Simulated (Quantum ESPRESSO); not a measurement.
# Band gap under strain: 1T-SbSeI monolayer

Runs of 1T-SbSeI monolayer, by PBE in Quantum ESPRESSO; each point is a run of its own. Spin–orbit coupling is left out.

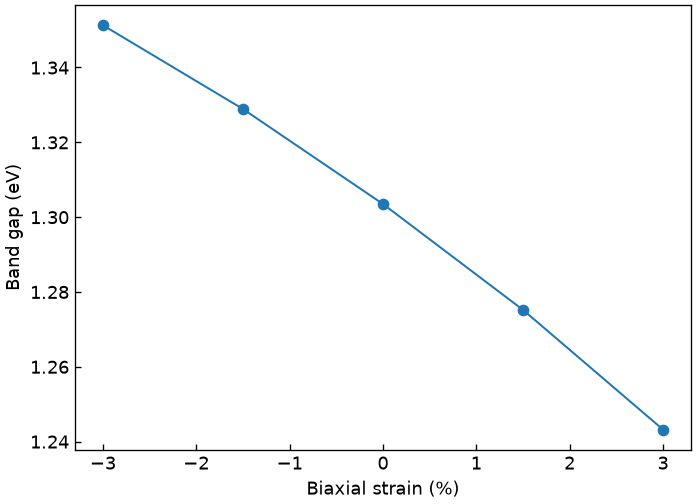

The gap is 1.30 eV in the starting cell, from which the strain counts, 1.35 eV at −3 % and 1.24 eV at +3 %. The gaps are taken between the mesh's k-points, so a finer mesh can make them a little smaller.

| Biaxial strain (%) | Band gap (eV) |
| --- | --- |
| −3 | 1.35 |
| −1.5 | 1.33 |
| 0 | 1.30 |
| 1.5 | 1.28 |
| 3 | 1.24 |

Values given without a source come from calculations.

Run time: 3.6 min on 4 MPI ranks of Arm Neoverse V1, shared host (Quantum ESPRESSO, whole script of 5 runs, PBE, SbSeI, k-mesh 12×12×1, cutoff 40 Ry).

[This study's Quantum ESPRESSO runs used version 7.5.]
